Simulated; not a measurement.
# Simulated STM of Mg(0001)-(√3×√3)R30°-Fe surface alloy

What would an STM show on Mg(0001)-(√3×√3)R30°-Fe surface alloy at several biases?

Calculated with an electronic-structure code; plane-wave DFT, PBEsol, built-in PAW, in the first sound run; inputs show where later runs differ.

**1. Starting point**

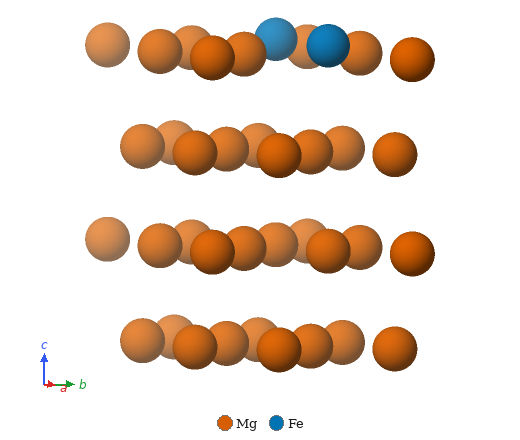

Start, viewed from the side, with the c axis up; magnesium orange, iron blue. 2×1×1 cells are drawn. Some periodic images of atoms are drawn too.

The cell holds 12 atoms: 11 Mg and 1 Fe. Its edges and angles: a = 5.560 Å, b = 5.560 Å, c = 25.120 Å, α = 90.0°, β = 90.0°, γ = 60.0°. Vacuum lies along c.

**2. Relaxing the slab**

The structure is relaxed first, because levels and dipoles at a surface follow the positions of the outer atoms.

File input.yaml:

```yaml
crystal:
  lattice:
    - [5.5598830923, 0.0, 0.0]
    - [2.7799415461, 4.815, 0.0]
    - [0.0, 0.0, 25.11956]
  atoms:
    - { symbol: Mg, position: [0.0, 0.33333333, 0.3383817232] }
    - { symbol: Mg, position: [0.33333333, 0.66666667, 0.3383817232] }
    - { symbol: Mg, position: [0.66666667, 0.0, 0.3383817232] }
    - { symbol: Mg, position: [0.0, 0.0, 0.4421462796] }
    - { symbol: Mg, position: [0.33333333, 0.33333333, 0.4421462796] }
    - { symbol: Mg, position: [0.66666667, 0.66666667, 0.4421462796] }
    - { symbol: Mg, position: [0.0, 0.33333333, 0.545910836] }
    - { symbol: Mg, position: [0.33333333, 0.66666667, 0.545910836] }
    - { symbol: Mg, position: [0.66666667, 0.0, 0.545910836] }
    - { symbol: Mg, position: [0.0, 0.0, 0.6496753924] }
    - { symbol: Mg, position: [0.33333333, 0.33333333, 0.6496753924] }
    - { symbol: Fe, position: [0.66666667, 0.66666667, 0.6616182768], spin: 3.0 }
magnetization:
  spin_polarized: true
kpoints:
  mp_grid: { grid: [6, 6, 1] }
hamiltonian:
  xc: pbesol
scf:
  occupations: { method: fermi_dirac, width: 0.1 }
  convergence: { dr2_threshold: 1.0e-08 }
efield:
  axis: 3
  dipole_correction: true
  ramp_position: 0.97
  ramp_width: 0.06
relax:
  f_tol: 0.015
  max_steps: 90
  constraints: [{ sites: [0, 1, 2, 3, 4, 5] }]
output:
  write_potential: true
  write_density: true
  volumetric_format: npy
```

Started as:

```sh
> dft run input.yaml --threads 4 --pin off --max-ram 6144MiB --backend cpu --events-out ev --progress --plain --runs-dir out
```

Numbers of over 12 decimals in the logs are rounded to 6 here.

What it wrote:

```text
Engine: dft, aarch64-unknown-linux-gnu
Pseudopotentials: kind: paw
Pseudopotential: Mg, paw, valence charge 10, recommended cutoff 420 eV (normal), Mg.paw
Pseudopotential: Fe, paw, valence charge 16, recommended cutoff 420 eV (normal), Fe.paw
Functional definition: PBEsol
  exchange = pbesol_x
  correlation = pbesol_c
Crystal: 12 atoms, lattice volume = 672.472 Å³
Basis set: ecut = 420 eV, 13163 PW (Γ), exchange–correlation on 80×80×360 points (8 copies of the dense FFT grid, shifted against one another)
Bands: 78, of which v1, the nominal top of the filled ones, is band 63 counted from 1 (62 counted from 0)
Symmetry: 6 space group operations
k-points: 7 of 36 (time reversal used)
Non-local potential: Mg, projectors of the file, l = 0: 3, l = 1: 2, l = 2: 1
Non-local potential: Fe, projectors of the file, l = 0: 3, l = 1: 2, l = 2: 3, l = 3: 1
PAW form: soft (Blöchl's): semilocal exchange-correlation on the pseudo side does not see the compensation charge
PAW frozen core: Mg, regenerated for the run's functional, and the local potential with it (the file was generated under x = pbe(κ = 0.804, μ = 0.219515), c = pbe(β = 0.066725))
PAW frozen core: Fe, regenerated for the run's functional, and the local potential with it (the file was generated under x = pbe(κ = 0.804, μ = 0.219515), c = pbe(β = 0.066725))
PAW one-centre angular grid: Mg, 110 points (default); XC on 64 Gauss nodes
PAW one-centre angular grid: Fe, 590 points (default); XC on 64 Gauss nodes
Initial density: superposition of atomic densities (neutral atoms: chi_scale 0, normalization atom)
Starting moments: Σ|m| = 3 μB on 1 of 12 sites
Initial wavefunctions: pseudopotential atomic-orbital guess
Functional: x = pbesol(κ = 0.804, μ = 0.123457), c = pbesol(β = 0.046)
SCF iter   1: F=—  HF=-25476.592908 eV  |F-HF|=—  |Δ(HF+E_count)|=         —  Δρ=1.15e-2 (↑1.15e-2 ↓6.79e-3)  dr2=7.18e0  dr2_m=1.17e-1  M=3.094 μB ∫|m|=3.409 μB  β_m=1.00  ethr=3.10e-3  p=0.000 e·Å  D=1.16e-8 V/Å  ΔV_dip=-0.00 eV  dr2_dipole=1.52e0  V_vac-E_F(+/−)=4.88/4.88 eV  ⟨swp⟩=15.1  Hψ=5900  notcnv=0  defer=1
Mixer restart at iter 1: flushing history
efield: sawtooth ramp at fractional position 0.9700 (set: `efield.ramp_position`, or a place that a band, a saddle search or an elastic batch's reference lends), width 0.0600; the density the first Hamiltonian is built on has a dipole p = 0.000 e·Å; the dipole correction subtracts the counter field D = 1.16e-8 V/Å, which shifts the + side's vacuum level by -0.00 eV against the − side's; the planar-averaged density in the ramp window peaks in size at 3.2e-6 e/Å³
preconditioner: auto → LDOS  [metal: Δε(μ)=0.011 eV  Ē_g=4.447 eV  σ=0.100 eV  W_gap=0.03  n_scr=94 (ndim 8)  ℏωp=7.8 eV  f_vac=0.517  D(μ)=10.65/eV (n_scr^D=66)]
spin=Collinear: LDOS preconditioning applied to the charge; magnetization (m = ρ↑ − ρ↓) channel mixes plain (no charge-response kernel on spin).
SCF iter   2: F=—  HF=-25476.603794 eV  |F-HF|=—  |Δ(HF+E_count)|=   1.09e-2  Δρ=5.09e-3 (↑5.09e-3 ↓4.34e-3)  dr2=2.76e0  dr2_m=6.75e-3  M=3.154 μB ∫|m|=3.601 μB  β_m=0.49  ethr=3.10e-3  p=-0.018 e·Å  D=-4.77e-3 V/Å  ΔV_dip=0.12 eV  dr2_dipole=5.14e-1  V_vac-E_F(+/−)=4.65/4.53 eV  ⟨swp⟩=2.0  Hψ=1555  notcnv=0  defer=9
density mixer auto → msr1: a metal under ldos (density of states about μ 1.42 of a free-electron gas's, 94 screened modes)
SCF iter   3: F=—  HF=-25476.715623 eV  |F-HF|=—  |Δ(HF+E_count)|=   1.12e-1  Δρ=3.11e-3 (↑3.11e-3 ↓1.76e-3)  dr2=1.63e-1  dr2_m=2.09e-2  M=3.194 μB ∫|m|=3.825 μB  β_m=0.70  ethr=2.19e-3  p=-0.046 e·Å  D=-1.23e-2 V/Å  ΔV_dip=0.31 eV  dr2_dipole=1.31e-2  V_vac-E_F(+/−)=4.22/3.91 eV  ⟨swp⟩=3.1  Hψ=1601  notcnv=0  defer=9
SCF iter   4: F=—  HF=-25476.764298 eV  |F-HF|=—  |Δ(HF+E_count)|=         —  Δρ=1.41e-3 (↑1.41e-3 ↓1.41e-3)  dr2=5.08e-2  dr2_m=6.88e-4  M=3.194 μB ∫|m|=3.807 μB  β_m=0.70  ethr=1.29e-4  p=-0.028 e·Å  D=-7.58e-3 V/Å  ΔV_dip=0.19 eV  dr2_dipole=2.18e-3  V_vac-E_F(+/−)=4.04/3.85 eV  ⟨swp⟩=2.5  Hψ=2249  notcnv=0  defer=7
SCF iter   5: F=—  HF=-25476.761771 eV  |F-HF|=—  |Δ(HF+E_count)|=   2.53e-3  Δρ=7.51e-4 (↑2.01e-4 ↓7.51e-4)  dr2=2.84e-3  dr2_m=9.36e-4  M=3.148 μB ∫|m|=3.748 μB  β_m=0.73  ethr=4.04e-5  p=-0.025 e·Å  D=-6.73e-3 V/Å  ΔV_dip=0.17 eV  dr2_dipole=2.70e-4  V_vac-E_F(+/−)=4.01/3.84 eV  ⟨swp⟩=2.0  Hψ=1948  notcnv=0  defer=7
SCF iter   6: F=—  HF=-25476.762664 eV  |F-HF|=—  |Δ(HF+E_count)|=   8.93e-4  Δρ=5.32e-4 (↑1.12e-4 ↓5.32e-4)  dr2=4.64e-4  dr2_m=5.02e-4  M=3.153 μB ∫|m|=3.754 μB  β_m=0.86  ethr=2.26e-6  p=-0.025 e·Å  D=-6.63e-3 V/Å  ΔV_dip=0.17 eV  dr2_dipole=3.70e-5  V_vac-E_F(+/−)=3.99/3.82 eV  ⟨swp⟩=2.0  Hψ=1901  notcnv=0  defer=7
SCF iter   7: F=—  HF=-25476.764159 eV  |F-HF|=—  |Δ(HF+E_count)|=   1.50e-3  Δρ=5.18e-4 (↑9.10e-5 ↓5.18e-4)  dr2=5.12e-4  dr2_m=4.26e-4  M=3.152 μB ∫|m|=3.749 μB  β_m=0.64  ethr=3.69e-7  p=-0.024 e·Å  D=-6.41e-3 V/Å  ΔV_dip=0.16 eV  dr2_dipole=4.63e-6  V_vac-E_F(+/−)=3.98/3.82 eV  ⟨swp⟩=2.2  Hψ=2014  notcnv=0  defer=7
SCF iter   8: F=—  HF=-25476.765485 eV  |F-HF|=—  |Δ(HF+E_count)|=   1.33e-3  Δρ=4.19e-4 (↑4.91e-5 ↓4.19e-4)  dr2=2.20e-4  dr2_m=2.96e-4  M=3.157 μB ∫|m|=3.750 μB  β_m=0.10  ethr=3.69e-7  p=-0.024 e·Å  D=-6.37e-3 V/Å  ΔV_dip=0.16 eV  dr2_dipole=6.93e-6  V_vac-E_F(+/−)=3.97/3.81 eV  ⟨swp⟩=2.0  Hψ=2004  notcnv=0  defer=7
SCF iter   9: F=—  HF=-25476.766055 eV  |F-HF|=—  |Δ(HF+E_count)|=   5.71e-4  Δρ=3.71e-4 (↑4.40e-5 ↓3.71e-4)  dr2=1.83e-4  dr2_m=2.36e-4  M=3.159 μB ∫|m|=3.747 μB  β_m=0.25  ethr=1.75e-7  p=-0.024 e·Å  D=-6.38e-3 V/Å  ΔV_dip=0.16 eV  dr2_dipole=3.44e-6  V_vac-E_F(+/−)=3.98/3.82 eV  ⟨swp⟩=2.0  Hψ=2021  notcnv=0  defer=7
SCF iter  10: F=—  HF=-25476.767385 eV  |F-HF|=—  |Δ(HF+E_count)|=   1.33e-3  Δρ=1.09e-4 (↑4.09e-5 ↓1.09e-4)  dr2=1.79e-5  dr2_m=2.68e-5  M=3.162 μB ∫|m|=3.738 μB  β_m=0.81  ethr=1.45e-7  p=-0.024 e·Å  D=-6.34e-3 V/Å  ΔV_dip=0.16 eV  dr2_dipole=1.49e-6  V_vac-E_F(+/−)=3.97/3.81 eV  ⟨swp⟩=3.0  Hψ=2122  notcnv=0  defer=7
SCF iter  11: F=—  HF=-25476.767424 eV  |F-HF|=—  |Δ(HF+E_count)|=   3.86e-5  Δρ=9.88e-5 (↑9.20e-6 ↓9.88e-5)  dr2=1.05e-5  dr2_m=1.63e-5  M=3.162 μB ∫|m|=3.738 μB  β_m=0.91  ethr=1.42e-8  p=-0.024 e·Å  D=-6.34e-3 V/Å  ΔV_dip=0.16 eV  dr2_dipole=1.84e-8  V_vac-E_F(+/−)=3.97/3.81 eV  ⟨swp⟩=2.0  Hψ=2045  notcnv=0  defer=7
[...]
SCF iter   2: F=—  HF=-25477.385677 eV  |F-HF|=—  |Δ(HF+E_count)|=   4.72e-5  Δρ=1.06e-4 (↑1.02e-4 ↓1.06e-4)  dr2=2.80e-4  dr2_m=6.98e-7  M=2.938 μB ∫|m|=3.539 μB  β_m=0.35  ethr=7.86e-7  p=-0.007 e·Å  D=-1.87e-3 V/Å  ΔV_dip=0.05 eV  dr2_dipole=1.50e-6  V_vac-E_F(+/−)=3.87/3.82 eV  ⟨swp⟩=2.0  Hψ=1393  notcnv=0  defer=10
density mixer auto → msr1: a metal under ldos (density of states about μ 1.35 of a free-electron gas's, 94 screened modes)
SCF iter   3: F=—  HF=-25477.385633 eV  |F-HF|=—  |Δ(HF+E_count)|=   4.41e-5  Δρ=8.74e-5 (↑8.74e-5 ↓3.76e-5)  dr2=4.41e-5  dr2_m=1.28e-5  M=2.939 μB ∫|m|=3.539 μB  β_m=0.63  ethr=2.22e-7  p=-0.007 e·Å  D=-1.90e-3 V/Å  ΔV_dip=0.05 eV  dr2_dipole=4.96e-7  V_vac-E_F(+/−)=3.87/3.82 eV  ⟨swp⟩=2.0  Hψ=1298  notcnv=0  defer=10
SCF iter   4: F=—  HF=-25477.385657 eV  |F-HF|=—  |Δ(HF+E_count)|=   2.40e-5  Δρ=1.76e-5 (↑1.74e-5 ↓1.76e-5)  dr2=1.70e-6  dr2_m=1.56e-6  M=2.940 μB ∫|m|=3.541 μB  β_m=0.82  ethr=3.50e-8  p=-0.007 e·Å  D=-1.87e-3 V/Å  ΔV_dip=0.05 eV  dr2_dipole=4.00e-7  V_vac-E_F(+/−)=3.87/3.82 eV  ⟨swp⟩=2.0  Hψ=2017  notcnv=0  defer=10
SCF iter   5: F=—  HF=-25477.385660 eV  |F-HF|=—  |Δ(HF+E_count)|=   2.96e-6  Δρ=1.58e-5 (↑1.58e-5 ↓8.17e-6)  dr2=5.37e-7  dr2_m=7.94e-7  M=2.940 μB ∫|m|=3.541 μB  β_m=0.91  ethr=1.35e-9  p=-0.007 e·Å  D=-1.87e-3 V/Å  ΔV_dip=0.05 eV  dr2_dipole=2.75e-10  V_vac-E_F(+/−)=3.87/3.82 eV  ⟨swp⟩=2.6  Hψ=2021  notcnv=0  defer=10
SCF iter   6: F=—  HF=-25477.385661 eV  |F-HF|=—  |Δ(HF+E_count)|=   3.45e-7  Δρ=6.79e-6 (↑6.79e-6 ↓5.95e-6)  dr2=6.12e-7  dr2_m=1.52e-8  M=2.940 μB ∫|m|=3.542 μB  β_m=0.73  ethr=4.26e-10  p=-0.007 e·Å  D=-1.87e-3 V/Å  ΔV_dip=0.05 eV  dr2_dipole=5.57e-9  V_vac-E_F(+/−)=3.87/3.82 eV  ⟨swp⟩=2.3  Hψ=2026  notcnv=0  defer=10
SCF iter   7: F=—  HF=-25477.385661 eV  |F-HF|=—  |Δ(HF+E_count)|=   3.44e-8  Δρ=1.74e-6 (↑1.27e-6 ↓1.74e-6)  dr2=4.00e-8  dr2_m=5.10e-9  M=2.940 μB ∫|m|=3.542 μB  β_m=0.86  ethr=4.26e-10  p=-0.007 e·Å  D=-1.87e-3 V/Å  ΔV_dip=0.05 eV  dr2_dipole=1.05e-8  V_vac-E_F(+/−)=3.87/3.82 eV  ⟨swp⟩=2.0  Hψ=1998  notcnv=0  defer=10
SCF iter   8: F=—  HF=-25477.385661 eV  |F-HF|=—  |Δ(HF+E_count)|=   1.02e-8  Δρ=7.50e-7 (↑1.44e-7 ↓7.50e-7)  dr2=2.72e-9  dr2_m=1.03e-9  M=2.940 μB ∫|m|=3.542 μB  β_m=0.93  ethr=3.18e-11  p=-0.007 e·Å  D=-1.87e-3 V/Å  ΔV_dip=0.05 eV  dr2_dipole=8.48e-10  V_vac-E_F(+/−)=3.87/3.82 eV  ⟨swp⟩=2.0  Hψ=1998  notcnv=0  defer=10
SCF iter   9: F=-25477.385661 eV  HF=-25477.385661 eV  |F-HF|=2.99e-9  |Δ(HF+E_count)|=   3.88e-9  Δρ=4.99e-7 (↑1.53e-7 ↓4.99e-7)  dr2=2.98e-9  dr2_m=2.31e-10  M=2.940 μB ∫|m|=3.542 μB  ethr=2.16e-12  p=-0.007 e·Å  D=-1.87e-3 V/Å  ΔV_dip=0.05 eV  dr2_dipole=1.16e-10  V_vac-E_F(+/−)=3.87/3.82 eV  ⟨swp⟩=6.0  Hψ=5697  notcnv=0
SCF 7 converged in 9 iterations: F = -25477.385661 eV  dr2 = 2.98e-9
relax step   7: F+E_penalty+E_count = -25477.38566063 eV  Δ(F+E_penalty+E_count) = -4.508e-4 eV  max|allowed force component| = 4.265e-3 eV/Å  Δτ_max = 0.0083 Å  (9 SCF iters, accepted)
NSCF: frozen V_eff on 7 k-points
the band table was solved once a step of the walk had ended and its energy, with any forces and stress, was formed, with the checks that follow a solve (4888 applications of the Hamiltonian). They found nothing against the state; the energy, forces and stress were not computed again (output.eigenvalues in the input reference)
WARN: The output density's exchange-correlation potential varies sharply where the density is thin. Do not read a vacuum level from v_tot or v_xc, or from such a field of the output density. On a cell that repeats whose density bears no net charge and no dipole along the vacuum's axis use v_es (v_loc + v_h of the components); under efield.dipole_correction with no amplitude use v_es + v_field, which holds any externa [...]
SCF converged after 9 iterations
Magnetization: 2.9404 μB (64.4702 up, 61.5298 down)
Absolute magnetization: 3.5426 μB (∫|ρ↑−ρ↓|, with the PAW one-centre terms)
Spin contamination: 0.4793 ħ² per cell (⟨S²⟩ above its minimum at these occupations)
Per-site moments (μB) at R_I (Å): [(0.010093, 1.319268), (0.010093, 1.319268), (0.010093, 1.319268), (0.00463955, 1.319268), (0.00463955, 1.319268), (0.017516, 1.311480), (-0.013534, 1.140724), (-0.013534, 1.140724), (-0.013534, 1.140724), (-0.035107, 1.285990), (-0.035107, 1.285990), (2.865983, 1.140724)]
Free energy (F): -25477.385661 eV
Harris-Foulkes:  -25477.385661 eV  (|F-HF|=2.99e-9)
Internal energy: -25477.095535 eV  (E = F + TS)
E sigma→0 (E₀):  -25477.240598 eV
Entropy (-TS):   -0.290125 eV (-24.177 meV/atom)
Fermi energy:    0.129007 eV
Dipole field:    D = -0.001862 V/Å  (p = -0.006919 e·Å, saw-weighted, corrected)
Work function:   Φ+ = 3.8713 eV   Φ− = 3.8245 eV
Levels:          The Fermi level and band energies are counted from a zero that moves with the ramp; work functions are not
--- Per-component energies (eV) ---
  E_band       = -5020.494613
  E_kinetic    = 1162.652771
  E_local      = -102751.341756  (includes V_loc(G=0)·N_el)
  E_nonlocal   = 1289.927206
  E_hartree    = 48212.304345
  E_xc         = -417.375155
  E_vxc        = -540.424280  (∫ρ·V_xc dr)
  E_paw        = -4436.076792  (= ΣΔE_a)
  E_vpaw       = -605.910872  (= ΣTr[D̂ρ^β])
  E_aug_tail   = 0.000817  (compensation charges beyond the density's cutoff)
  E_efield     = 0.000006  (sawtooth field / dipole correction)
  E_vefield    = -0.011228  (∫n·V_field dr)
  E_ewald      = 31461.986336
  E_core_change = 0.826687  (= ΣΔE_core)
  E_smearing   = -0.290125  (= −TS)
  E_closure    = 0.000000  (closes the sum)
  Σ components = -25477.385661   (vs F -25477.385661, Δ=0.00e0)
--- Forces (eV/Å), atoms counted from 1 ---
  atom   1  Mg     0.00463791    -0.00803310    -0.00142053
  atom   2  Mg    -0.00927582    -0.00000000    -0.00142053
  atom   3  Mg     0.00463791     0.00803310    -0.00142053
  atom   4  Mg     0.00000000     0.00000000     0.04690659
  atom   5  Mg     0.00000000     0.00000000     0.04690659
  atom   6  Mg     0.00000000     0.00000000    -0.09145686
  atom   7  Mg    -0.00044875     0.00077726     0.00170987
  atom   8  Mg     0.00089750     0.00000000     0.00170987
  atom   9  Mg    -0.00044875    -0.00077726     0.00170987
  atom  10  Mg     0.00000000     0.00000000     0.00051628
  atom  11  Mg     0.00000000     0.00000000     0.00051628
  atom  12  Fe     0.00000000     0.00000000    -0.00426502
  max |Σ_I F_I| component: 8.11e-6 eV/Å
--- Band table (eV; the first three rows and the last of 14) ---
  k-point 0 ↑: bands = [... 59 lower, -0.1377, -0.1377, -0.1240, -0.0895, -0.0895, 0.5062, 0.5209, 0.6857, ... 11 higher]
  k-point 1 ↑: bands = [... 59 lower, -0.9378, -0.8946, -0.4312, -0.2139, 0.0274, 0.1640, 0.9229, 1.0621, ... 11 higher]
  k-point 2 ↑: bands = [... 59 lower, -1.4327, -1.4273, -1.2768, -0.6724, -0.4947, 0.1058, 0.4406, 0.7308, ... 11 higher]
  k-point 6 ↓: bands = [... 59 lower, -0.4540, 0.1139, 0.1139, 0.4350, 0.4350, 0.6644, 1.6010, 1.6010, ... 11 higher]
--- Relaxed structure (7 steps of the walk, 7 accepted, 0 SCFs on fresh bases) ---
  F+E_penalty+E_count = -25477.38566063 eV   max|allowed force component| = 4.265e-3 eV/Å
  atoms:
    - { symbol: Mg, position: [1.666666665789407e-9, 0.333333, 0.338382] }
    - { symbol: Mg, position: [0.333333, 0.666667, 0.338382] }
    - { symbol: Mg, position: [0.666667, 1.6666666750412655e-9, 0.338382] }
    - { symbol: Mg, position: [0.0, 0.0, 0.442146] }
    - { symbol: Mg, position: [0.333333, 0.333333, 0.442146] }
    - { symbol: Mg, position: [0.666667, 0.666667, 0.442146] }
    - { symbol: Mg, position: [-0.00603858, 0.339372, 0.545933] }
    - { symbol: Mg, position: [0.339372, 0.666667, 0.545933] }
    - { symbol: Mg, position: [0.666667, -0.00603858, 0.545933] }
    - { symbol: Mg, position: [-7.438632827124704e-19, 7.438632827124703e-19, 0.645226] }
    - { symbol: Mg, position: [0.333333, 0.333333, 0.645226] }
    - { symbol: Fe, position: [0.666667, 0.666667, 0.628829] }
```

The job ended after 4.7 min (4 threads of Arm Neoverse N1, shared host; peak memory 1.6 GiB; 18 min of CPU time).

Relaxation path:

```csv
step,energy less that of the first step (eV),largest force component (eV/Å)
1,0.0000,1.1049
2,-0.2384,0.9903
3,-0.4465,0.7793
4,-0.5727,0.3701
5,-0.6149,0.1014
6,-0.6177,0.0416
7,-0.6182,0.0043
```

Forces are held to the 6 operations that the run works with; a distortion that breaks them can't arise in this run.

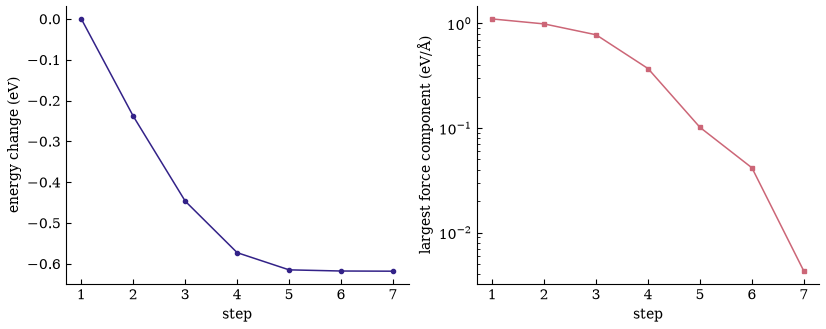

Energy and largest force along the relaxation.

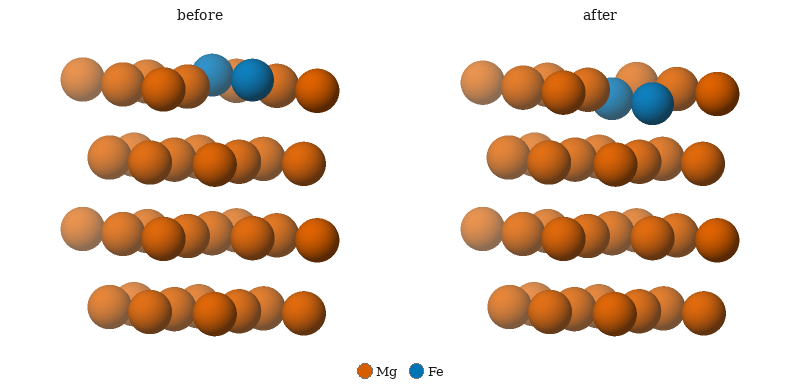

Before and after, at one scale.

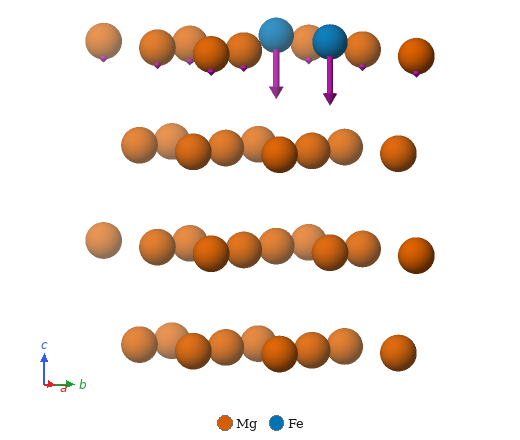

Displacements in the relaxation, exaggerated; the longest in the cell stands for 0.82 Å. 2×1×1 cells are drawn. Some periodic images of atoms are drawn too.

The atoms that moved most (Å):

```csv
atom,dx,dy,dz,length
Fe12,0.000,0.000,-0.824,0.824
Mg11,0.000,0.000,-0.112,0.112
Mg10,0.000,0.000,-0.112,0.112
Mg7,-0.017,0.029,0.001,0.034
Mg8,0.034,0.000,0.001,0.034
Mg9,-0.017,-0.029,0.001,0.034
```

Numbers from this step:

- energy at zero smearing: -25477.2406 eV
- total moment: 2.940 μB
- work function, upper face: 3.871 eV
- work function, lower face: 3.825 eV
- dipole along the normal: -0.006919 e·Å
- step between the vacuum levels: 0.04677 eV

Site moment by atom:

```csv
atom,site moment (μB)
Mg1,0.01
Mg2,0.01
Mg3,0.01
Mg4,0.00
Mg5,0.00
Mg6,0.02
Mg7,-0.01
Mg8,-0.01
Mg9,-0.01
Mg10,-0.04
Mg11,-0.04
Fe12,2.87
```

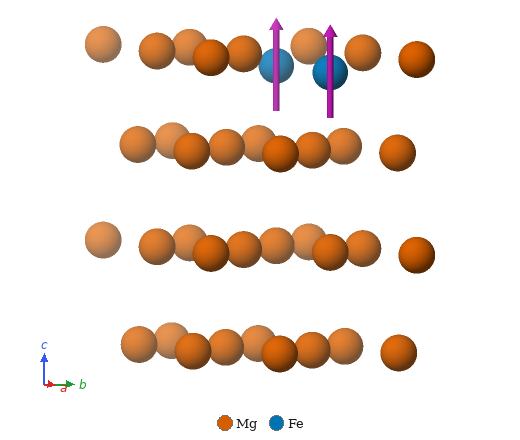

Site moment as arrows, the longest 2.87 μB. Up and down stand for the sign. Arrows give size and sign along the axis of quantisation, drawn up and down the page. 2×1×1 cells are drawn. Some periodic images of atoms are drawn too.

The relaxation took 7 steps and lowered the energy by 0.62 eV; the largest force on the free atoms ends at 0.0043 eV/Å.

The work function of the upper face is 3.87 eV.

(Part 1 of 3 ends here.)

[Logs are printed without paths, hosts, clocks, repeated set-up lines and the standing remarks that a program may print on its own settings, such as how far it seeks lower states.]

[Hosts, paths, dates, database ids (printed as entryN), source tags and the programs' standing remarks are cut or masked in the printed files.]
